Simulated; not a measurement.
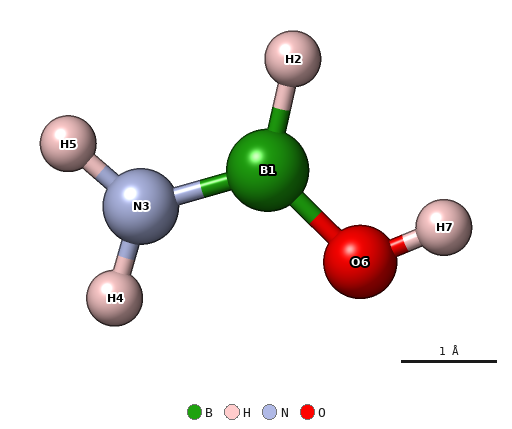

**Figure 1.** The structure as given in the input (ball-and-stick view, seen on its broad side; atoms are numbered from 1 in the order of the input). Bond lengths as drawn: B–H 1.21 Å, B–N 1.40 Å, B–O 1.37 Å, H–N 1.01 Å and H–O 0.96 Å.

## Run report: BNH₄O, molecular dynamics (part 1 of 4)

The run: molecular dynamics of BNH₄O. Method and program: RKS B3LYP-D4/def2-SVP.

It belongs to a series of runs on one base structure; here: dynamics from the start. Figures and captions count atoms from 1; the log counts them from 0 in places.

Input
```yaml
crystal:
  periodic: [false, false, false]
  atoms:
    - { symbol: B, position_ang: [0.037598, -0.035783, -0.122248] }
    - { symbol: H, position_ang: [-0.124928, 0.536738, 0.935678] }
    - { symbol: "N", position_ang: [1.291603, 0.020025, -0.748237] }
    - { symbol: H, position_ang: [1.480255, -0.437909, -1.632816] }
    - { symbol: H, position_ang: [2.078319, 0.520967, -0.359363] }
    - { symbol: O, position_ang: [-0.976181, -0.737183, -0.723194] }
    - { symbol: H, position_ang: [-1.793666, -0.713555, -0.21632] }
basis:
  gaussian: { orbitals: def2-SVP }
hamiltonian:
  xc: b3lyp
  dispersion: d4
md:
  timestep: 0.5
  n_steps: 250
  ensemble: nvt_nose_hoover
  temperature: 300.0
  initial_velocities: maxwell_boltzmann
  seed: 780465
  nose_hoover: { tau: 20.0, chain_length: 3 }
```

Hardware: 1 thread of Arm Neoverse V1, 24 GiB of memory available, shared host.

Launched with:
```bash
dft run input.yaml --threads 1 --pin off --max-ram 2048MiB --backend cpu --events-out ev --progress --plain --runs-dir out
```

The program's output
```
Engine: dft, aarch64-unknown-linux-gnu
Functional definition: B3LYP
  parameter a0 = 0.2
  parameter ax = 0.72
  parameter ac = 0.81
  exchange = (1 - a0 - ax)*slater_x + ax*b88_x + a0*exact_x
  correlation = (1 - ac)*vwn_rpa_c + ac*lyp_c
682 factors; integrals over basis functions are off by at most 2.6e-4 eV
mean field evaluation 1: about -4270.1160 eV, gradient 6.5e1 eV
mean field evaluation 2: about -4261.6126 eV, gradient 9.1e1 eV
mean field evaluation 4: about -4277.9697 eV, gradient 2.3e0 eV
mean field evaluation 8: about -4277.9808 eV, gradient 2.5e-2 eV
mean field -4277.98081052 eV, -157.2128950672 hartree, gradient 5.9e-5 eV, S^2 0.000000; 0 other end points of the search recorded, 0 dependent functions left out
the calculation of the forces begins
reference -4277.98101274 eV, -157.2129024987 hartree; 12, 12 occupied and 50, 50 virtual orbitals, 682 factors
md step     0: t =     0.00 fs  T =   300.0 K  F+E_penalty+E_count = -4278.09367106 eV  E_kin = 0.193890 eV  conserved = -4277.89978107 eV  (22 SCF iters)
these checks for a lower state are left out or cut short: starts, cluster_reference, orbital_swaps, neighbouring_geometries, increment
682 factors; integrals over basis functions are off by at most 2.7e-4 eV
mean field evaluation 16: about -4277.9763 eV, gradient 3.1e-2 eV
mean field -4277.97625742 eV, -157.2127277438 hartree, gradient 4.2e-5 eV, S^2 0.000000; 0 other end points of the search recorded, 0 dependent functions left out
the calculation of the forces begins
reference -4277.97646023 eV, -157.2127351968 hartree; 12, 12 occupied and 50, 50 virtual orbitals, 682 factors
md step     1: t =     0.50 fs  T =   293.1 K  F+E_penalty+E_count = -4278.08917644 eV  E_kin = 0.189461 eV  conserved = -4277.89971565 eV  (24 SCF iters, 3 dispersion substeps)
[... from here on the SCF iterations and repeated set-up lines of each step are left out, up to the last step ...]
md step     2: t =     1.00 fs  T =   274.5 K  F+E_penalty+E_count = -4278.07692492 eV  E_kin = 0.177408 eV  conserved = -4277.89952493 eV  (24 SCF iters, 3 dispersion substeps)
md step     3: t =     1.50 fs  T =   248.6 K  F+E_penalty+E_count = -4278.05993677 eV  E_kin = 0.160681 eV  conserved = -4277.89928780 eV  (24 SCF iters, 3 dispersion substeps)
md step     4: t =     2.00 fs  T =   221.2 K  F+E_penalty+E_count = -4278.04196835 eV  E_kin = 0.142969 eV  conserved = -4277.89908627 eV  (23 SCF iters, 3 dispersion substeps)
md step     5: t =     2.50 fs  T =   197.2 K  F+E_penalty+E_count = -4278.02622113 eV  E_kin = 0.127423 eV  conserved = -4277.89897778 eV  (25 SCF iters, 3 dispersion substeps)
md step     6: t =     3.00 fs  T =   179.1 K  F+E_penalty+E_count = -4278.01442539 eV  E_kin = 0.115758 eV  conserved = -4277.89898261 eV  (24 SCF iters, 3 dispersion substeps)
md step     7: t =     3.50 fs  T =   167.0 K  F+E_penalty+E_count = -4278.00651149 eV  E_kin = 0.107924 eV  conserved = -4277.89908404 eV  (25 SCF iters, 3 dispersion substeps)
md step     8: t =     4.00 fs  T =   158.4 K  F+E_penalty+E_count = -4278.00087462 eV  E_kin = 0.102364 eV  conserved = -4277.89923621 eV  (25 SCF iters, 3 dispersion substeps)
md step     9: t =     4.50 fs  T =   149.7 K  F+E_penalty+E_count = -4277.99511399 eV  E_kin = 0.096742 eV  conserved = -4277.89937489 eV  (25 SCF iters, 3 dispersion substeps)
md step    10: t =     5.00 fs  T =   137.6 K  F+E_penalty+E_count = -4277.98706218 eV  E_kin = 0.088950 eV  conserved = -4277.89943343 eV  (25 SCF iters, 3 dispersion substeps)
md step    11: t =     5.50 fs  T =   120.9 K  F+E_penalty+E_count = -4277.97583164 eV  E_kin = 0.078130 eV  conserved = -4277.89936794 eV  (25 SCF iters, 3 dispersion substeps)
md step    12: t =     6.00 fs  T =   101.0 K  F+E_penalty+E_count = -4277.96247136 eV  E_kin = 0.065300 eV  conserved = -4277.89918843 eV  (25 SCF iters, 3 dispersion substeps)
md step    13: t =     6.50 fs  T =    82.3 K  F+E_penalty+E_count = -4277.94977445 eV  E_kin = 0.053160 eV  conserved = -4277.89897282 eV  (25 SCF iters, 3 dispersion substeps)
md step    14: t =     7.00 fs  T =    69.5 K  F+E_penalty+E_count = -4277.94106274 eV  E_kin = 0.044915 eV  conserved = -4277.89883622 eV  (25 SCF iters, 3 dispersion substeps)
md step    15: t =     7.50 fs  T =    65.9 K  F+E_penalty+E_count = -4277.93843982 eV  E_kin = 0.042609 eV  conserved = -4277.89885841 eV  (25 SCF iters, 3 dispersion substeps)
md step    16: t =     8.00 fs  T =    71.1 K  F+E_penalty+E_count = -4277.94158917 eV  E_kin = 0.045984 eV  conserved = -4277.89902297 eV  (25 SCF iters, 3 dispersion substeps)
md step    17: t =     8.50 fs  T =    81.5 K  F+E_penalty+E_count = -4277.94800117 eV  E_kin = 0.052678 eV  conserved = -4277.89922682 eV  (22 SCF iters, 3 dispersion substeps)
md step    18: t =     9.00 fs  T =    92.3 K  F+E_penalty+E_count = -4277.95449760 eV  E_kin = 0.059657 eV  conserved = -4277.89935440 eV  (25 SCF iters, 3 dispersion substeps)
md step    19: t =     9.50 fs  T =   100.4 K  F+E_penalty+E_count = -4277.95898313 eV  E_kin = 0.064884 eV  conserved = -4277.89935072 eV  (25 SCF iters, 3 dispersion substeps)
md step    20: t =    10.00 fs  T =   105.5 K  F+E_penalty+E_count = -4277.96133439 eV  E_kin = 0.068197 eV  conserved = -4277.89924036 eV  (25 SCF iters, 3 dispersion substeps)
md step    21: t =    10.50 fs  T =   110.0 K  F+E_penalty+E_count = -4277.96309676 eV  E_kin = 0.071061 eV  conserved = -4277.89909554 eV  (25 SCF iters, 3 dispersion substeps)
md step    22: t =    11.00 fs  T =   116.9 K  F+E_penalty+E_count = -4277.96641925 eV  E_kin = 0.075566 eV  conserved = -4277.89898980 eV  (25 SCF iters, 3 dispersion substeps)
md step    23: t =    11.50 fs  T =   128.9 K  F+E_penalty+E_count = -4277.97291378 eV  E_kin = 0.083323 eV  conserved = -4277.89896722 eV  (24 SCF iters, 3 dispersion substeps)
md step    24: t =    12.00 fs  T =   146.6 K  F+E_penalty+E_count = -4277.98292632 eV  E_kin = 0.094735 eV  conserved = -4277.89903546 eV  (24 SCF iters, 3 dispersion substeps)
md step    25: t =    12.50 fs  T =   168.3 K  F+E_penalty+E_count = -4277.99536385 eV  E_kin = 0.108793 eV  conserved = -4277.89917348 eV  (25 SCF iters, 3 dispersion substeps)
md step    26: t =    13.00 fs  T =   190.8 K  F+E_penalty+E_count = -4278.00798692 eV  E_kin = 0.123337 eV  conserved = -4277.89934218 eV  (25 SCF iters, 3 dispersion substeps)
md step    27: t =    13.50 fs  T =   209.9 K  F+E_penalty+E_count = -4278.01801998 eV  E_kin = 0.135633 eV  conserved = -4277.89949052 eV  (25 SCF iters, 3 dispersion substeps)
md step    28: t =    14.00 fs  T =   221.5 K  F+E_penalty+E_count = -4278.02297040 eV  E_kin = 0.143183 eV  conserved = -4277.89956214 eV  (25 SCF iters, 3 dispersion substeps)
md step    29: t =    14.50 fs  T =   223.8 K  F+E_penalty+E_count = -4278.02153295 eV  E_kin = 0.144625 eV  conserved = -4277.89951088 eV  (25 SCF iters, 3 dispersion substeps)
md step    30: t =    15.00 fs  T =   217.3 K  F+E_penalty+E_count = -4278.01431640 eV  E_kin = 0.140457 eV  conserved = -4277.89932899 eV  (25 SCF iters, 3 dispersion substeps)
md step    31: t =    15.50 fs  T =   206.1 K  F+E_penalty+E_count = -4278.00395629 eV  E_kin = 0.133171 eV  conserved = -4277.89907347 eV  (25 SCF iters, 3 dispersion substeps)
md step    32: t =    16.00 fs  T =   195.6 K  F+E_penalty+E_count = -4277.99424054 eV  E_kin = 0.126411 eV  conserved = -4277.89885693 eV  (24 SCF iters, 3 dispersion substeps)
md step    33: t =    16.50 fs  T =   190.8 K  F+E_penalty+E_count = -4277.98840155 eV  E_kin = 0.123343 eV  conserved = -4277.89878819 eV  (25 SCF iters, 3 dispersion substeps)
md step    34: t =    17.00 fs  T =   193.5 K  F+E_penalty+E_count = -4277.98746464 eV  E_kin = 0.125051 eV  conserved = -4277.89889618 eV  (23 SCF iters, 3 dispersion substeps)
md step    35: t =    17.50 fs  T =   201.2 K  F+E_penalty+E_count = -4277.98976712 eV  E_kin = 0.130034 eV  conserved = -4277.89910629 eV  (23 SCF iters, 3 dispersion substeps)
md step    36: t =    18.00 fs  T =   209.1 K  F+E_penalty+E_count = -4277.99201255 eV  E_kin = 0.135154 eV  conserved = -4277.89929561 eV  (23 SCF iters, 3 dispersion substeps)
md step    37: t =    18.50 fs  T =   212.5 K  F+E_penalty+E_count = -4277.99109604 eV  E_kin = 0.137358 eV  conserved = -4277.89937464 eV  (24 SCF iters, 3 dispersion substeps)
md step    38: t =    19.00 fs  T =   209.0 K  F+E_penalty+E_count = -4277.98550960 eV  E_kin = 0.135063 eV  conserved = -4277.89932729 eV  (24 SCF iters, 3 dispersion substeps)
md step    39: t =    19.50 fs  T =   198.9 K  F+E_penalty+E_count = -4277.97568633 eV  E_kin = 0.128552 eV  conserved = -4277.89919408 eV  (25 SCF iters, 3 dispersion substeps)
md step    40: t =    20.00 fs  T =   184.9 K  F+E_penalty+E_count = -4277.96346672 eV  E_kin = 0.119526 eV  conserved = -4277.89903124 eV  (25 SCF iters, 3 dispersion substeps)
md step    41: t =    20.50 fs  T =   170.7 K  F+E_penalty+E_count = -4277.95125392 eV  E_kin = 0.110303 eV  conserved = -4277.89888483 eV  (25 SCF iters, 3 dispersion substeps)
md step    42: t =    21.00 fs  T =   159.5 K  F+E_penalty+E_count = -4277.94127154 eV  E_kin = 0.103096 eV  conserved = -4277.89878566 eV  (25 SCF iters, 3 dispersion substeps)
md step    43: t =    21.50 fs  T =   153.9 K  F+E_penalty+E_count = -4277.93503287 eV  E_kin = 0.099461 eV  conserved = -4277.89875448 eV  (24 SCF iters, 3 dispersion substeps)
md step    44: t =    22.00 fs  T =   154.6 K  F+E_penalty+E_count = -4277.93297625 eV  E_kin = 0.099917 eV  conserved = -4277.89880227 eV  (25 SCF iters, 3 dispersion substeps)
md step    45: t =    22.50 fs  T =   160.5 K  F+E_penalty+E_count = -4277.93428102 eV  E_kin = 0.103741 eV  conserved = -4277.89892055 eV  (25 SCF iters, 3 dispersion substeps)
md step    46: t =    23.00 fs  T =   168.8 K  F+E_penalty+E_count = -4277.93700847 eV  E_kin = 0.109091 eV  conserved = -4277.89907003 eV  (25 SCF iters, 3 dispersion substeps)
md step    47: t =    23.50 fs  T =   175.8 K  F+E_penalty+E_count = -4277.93872907 eV  E_kin = 0.113606 eV  conserved = -4277.89918164 eV  (25 SCF iters, 3 dispersion substeps)
md step    48: t =    24.00 fs  T =   178.6 K  F+E_penalty+E_count = -4277.93759665 eV  E_kin = 0.115455 eV  conserved = -4277.89918372 eV  (25 SCF iters, 3 dispersion substeps)
md step    49: t =    24.50 fs  T =   177.0 K  F+E_penalty+E_count = -4277.93344301 eV  E_kin = 0.114415 eV  conserved = -4277.89905054 eV  (25 SCF iters, 3 dispersion substeps)
md step    50: t =    25.00 fs  T =   173.7 K  F+E_penalty+E_count = -4277.92815593 eV  E_kin = 0.112256 eV  conserved = -4277.89884087 eV  (24 SCF iters, 3 dispersion substeps)
md step    51: t =    25.50 fs  T =   173.1 K  F+E_penalty+E_count = -4277.92478276 eV  E_kin = 0.111904 eV  conserved = -4277.89867957 eV  (24 SCF iters, 3 dispersion substeps)
md step    52: t =    26.00 fs  T =   178.9 K  F+E_penalty+E_count = -4277.92564990 eV  E_kin = 0.115648 eV  conserved = -4277.89867421 eV  (25 SCF iters, 3 dispersion substeps)
md step    53: t =    26.50 fs  T =   191.1 K  F+E_penalty+E_count = -4277.93072482 eV  E_kin = 0.123539 eV  conserved = -4277.89883125 eV  (25 SCF iters, 3 dispersion substeps)
md step    54: t =    27.00 fs  T =   206.1 K  F+E_penalty+E_count = -4277.93745450 eV  E_kin = 0.133178 eV  conserved = -4277.89905285 eV  (23 SCF iters, 3 dispersion substeps)
md step    55: t =    27.50 fs  T =   218.2 K  F+E_penalty+E_count = -4277.94218148 eV  E_kin = 0.141013 eV  conserved = -4277.89921247 eV  (24 SCF iters, 3 dispersion substeps)
md step    56: t =    28.00 fs  T =   223.1 K  F+E_penalty+E_count = -4277.94208019 eV  E_kin = 0.144199 eV  conserved = -4277.89923233 eV  (24 SCF iters, 3 dispersion substeps)
md step    57: t =    28.50 fs  T =   219.6 K  F+E_penalty+E_count = -4277.93644081 eV  E_kin = 0.141902 eV  conserved = -4277.89910896 eV  (25 SCF iters, 3 dispersion substeps)
md step    58: t =    29.00 fs  T =   209.7 K  F+E_penalty+E_count = -4277.92684473 eV  E_kin = 0.135549 eV  conserved = -4277.89889226 eV  (25 SCF iters, 3 dispersion substeps)
md step    59: t =    29.50 fs  T =   198.3 K  F+E_penalty+E_count = -4277.91646184 eV  E_kin = 0.128191 eV  conserved = -4277.89865525 eV  (25 SCF iters, 3 dispersion substeps)
md step    60: t =    30.00 fs  T =   190.9 K  F+E_penalty+E_count = -4277.90891475 eV  E_kin = 0.123408 eV  conserved = -4277.89847127 eV  (25 SCF iters, 3 dispersion substeps)
md step    61: t =    30.50 fs  T =   192.0 K  F+E_penalty+E_count = -4277.90708249 eV  E_kin = 0.124109 eV  conserved = -4277.89839929 eV  (25 SCF iters, 3 dispersion substeps)
md step    62: t =    31.00 fs  T =   203.5 K  F+E_penalty+E_count = -4277.91211194 eV  E_kin = 0.131530 eV  conserved = -4277.89847146 eV  (25 SCF iters, 3 dispersion substeps)
md step    63: t =    31.50 fs  T =   223.8 K  F+E_penalty+E_count = -4277.92286241 eV  E_kin = 0.144642 eV  conserved = -4277.89868103 eV  (24 SCF iters, 3 dispersion substeps)
md step    64: t =    32.00 fs  T =   247.9 K  F+E_penalty+E_count = -4277.93599156 eV  E_kin = 0.160207 eV  conserved = -4277.89897307 eV  (25 SCF iters, 3 dispersion substeps)
md step    65: t =    32.50 fs  T =   268.7 K  F+E_penalty+E_count = -4277.94683180 eV  E_kin = 0.173633 eV  conserved = -4277.89924469 eV  (24 SCF iters, 3 dispersion substeps)
md step    66: t =    33.00 fs  T =   279.4 K  F+E_penalty+E_count = -4277.95102725 eV  E_kin = 0.180588 eV  conserved = -4277.89936905 eV  (24 SCF iters, 3 dispersion substeps)
md step    67: t =    33.50 fs  T =   276.9 K  F+E_penalty+E_count = -4277.94652577 eV  E_kin = 0.178984 eV  conserved = -4277.89925065 eV  (23 SCF iters, 3 dispersion substeps)
md step    68: t =    34.00 fs  T =   263.7 K  F+E_penalty+E_count = -4277.93503924 eV  E_kin = 0.170415 eV  conserved = -4277.89889847 eV  (23 SCF iters, 3 dispersion substeps)
md step    69: t =    34.50 fs  T =   247.6 K  F+E_penalty+E_count = -4277.92187332 eV  E_kin = 0.159999 eV  conserved = -4277.89846099 eV  (25 SCF iters, 3 dispersion substeps)
md step    70: t =    35.00 fs  T =   238.6 K  F+E_penalty+E_count = -4277.91365631 eV  E_kin = 0.154189 eV  conserved = -4277.89816108 eV  (25 SCF iters, 3 dispersion substeps)
md step    71: t =    35.50 fs  T =   243.7 K  F+E_penalty+E_count = -4277.91497237 eV  E_kin = 0.157526 eV  conserved = -4277.89815080 eV  (25 SCF iters, 3 dispersion substeps)
md step    72: t =    36.00 fs  T =   263.6 K  F+E_penalty+E_count = -4277.92603711 eV  E_kin = 0.170367 eV  conserved = -4277.89840737 eV  (25 SCF iters, 3 dispersion substeps)
md step    73: t =    36.50 fs  T =   292.5 K  F+E_penalty+E_count = -4277.94294968 eV  E_kin = 0.189053 eV  conserved = -4277.89876714 eV  (23 SCF iters, 3 dispersion substeps)
md step    74: t =    37.00 fs  T =   322.1 K  F+E_penalty+E_count = -4277.96008959 eV  E_kin = 0.208146 eV  conserved = -4277.89905070 eV  (25 SCF iters, 3 dispersion substeps)
md step    75: t =    37.50 fs  T =   345.2 K  F+E_penalty+E_count = -4277.97287033 eV  E_kin = 0.223103 eV  conserved = -4277.89915892 eV  (25 SCF iters, 3 dispersion substeps)
md step    76: t =    38.00 fs  T =   358.8 K  F+E_penalty+E_count = -4277.97936798 eV  E_kin = 0.231918 eV  conserved = -4277.89908983 eV  (25 SCF iters, 3 dispersion substeps)
md step    77: t =    38.50 fs  T =   364.1 K  F+E_penalty+E_count = -4277.98046420 eV  E_kin = 0.235338 eV  conserved = -4277.89890579 eV  (25 SCF iters, 3 dispersion substeps)
md step    78: t =    39.00 fs  T =   365.2 K  F+E_penalty+E_count = -4277.97892695 eV  E_kin = 0.236008 eV  conserved = -4277.89869456 eV  (24 SCF iters, 3 dispersion substeps)
md step    79: t =    39.50 fs  T =   366.9 K  F+E_penalty+E_count = -4277.97802598 eV  E_kin = 0.237108 eV  conserved = -4277.89854098 eV  (25 SCF iters, 3 dispersion substeps)
md step    80: t =    40.00 fs  T =   372.9 K  F+E_penalty+E_count = -4277.98015825 eV  E_kin = 0.240992 eV  conserved = -4277.89850757 eV  (25 SCF iters, 3 dispersion substeps)
md step    81: t =    40.50 fs  T =   384.0 K  F+E_penalty+E_count = -4277.98582075 eV  E_kin = 0.248151 eV  conserved = -4277.89862072 eV  (25 SCF iters, 3 dispersion substeps)
md step    82: t =    41.00 fs  T =   397.3 K  F+E_penalty+E_count = -4277.99318679 eV  E_kin = 0.256788 eV  conserved = -4277.89885733 eV  (24 SCF iters, 3 dispersion substeps)
```

Run time: the B3LYP-D4/def2-SVP dynamics run behind this (7 atoms in its input) took 5.9 min (wall time) on one thread of Arm Neoverse V1. The machine was shared, and the program was a development build.
